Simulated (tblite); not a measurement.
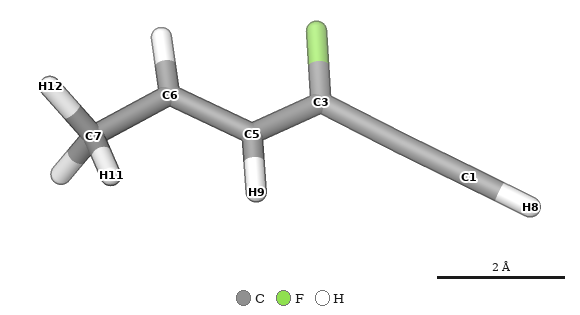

Starting structure of C6H6F (charge +1). Style: stick. Shown at a tilt.

The calculation used GFN2-xTB geometry optimisation, gas phase (tblite).

```xyz
13

C    -3.5142    0.5234    0.5349
C    -2.4668    0.0087    0.3165
C    -1.2017   -0.6230    0.0821
F    -1.1858   -1.9617    0.0028
C    -0.0840    0.0823   -0.0782
C     1.1980   -0.5190   -0.3419
C     2.4023    0.3285   -0.5998
H    -4.4600    0.9893    0.7261
H    -0.1128    1.1663   -0.0288
H     1.2764   -1.5978   -0.4365
H     2.3209    1.3039   -0.1175
H     3.2912   -0.1730   -0.2016
H     2.5323    0.4726   -1.6618
```

Q: Where does the relaxation end?

A: The largest move after the best rigid fit is that of H13, 0.49 Å. Largest moves by element: H 0.49 Å, F 0.17 Å, C 0.13 Å. Among the contacts that change: C5–C6 1.440 → 1.378 Å, C3–C5 1.331 → 1.391 Å, C6–C7 1.495 → 1.443 Å, C2–C3 1.433 → 1.394 Å. Among the angles between lasting bonds that change: H12–C7–H13 108.7° → 102.6°, C6–C5–H9 116.7° → 120.6°, C5–C6–C7 120.8° → 124.3°. Among other motions, groups turn about C6–C7 by about 25°. The energy falls by 7.52 kcal/mol in 76 geometry steps.

The structure at the end:

```xyz
13

C    -3.5396    0.4466    0.6187
C    -2.4515   -0.0051    0.3477
C    -1.2170   -0.5713    0.0324
F    -1.1919   -1.8676   -0.1353
C    -0.0458    0.1663   -0.1071
C     1.1613   -0.4198   -0.4217
C     2.4008    0.3023   -0.5780
H    -4.4830    0.8580    0.8570
H    -0.1164    1.2354    0.0419
H     1.1929   -1.4965   -0.5642
H     2.3059    1.3737   -0.4237
H     3.1569   -0.1161    0.0974
H     2.8232    0.0945   -1.5687
```

The end point in the same view:

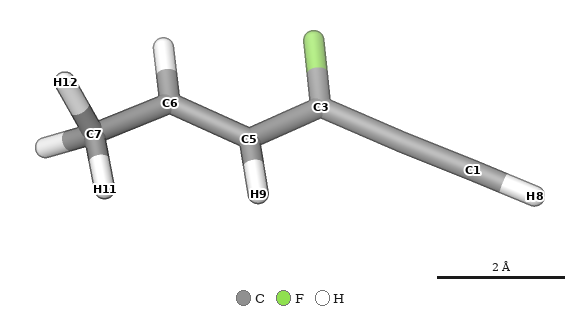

Cost: the GFN2-xTB geometry optimisation behind this (13 atoms in its input) took 0.31 s on one thread of Intel Xeon Platinum 8488C, with a peak memory of 0.18 GiB. The host was shared with other jobs.
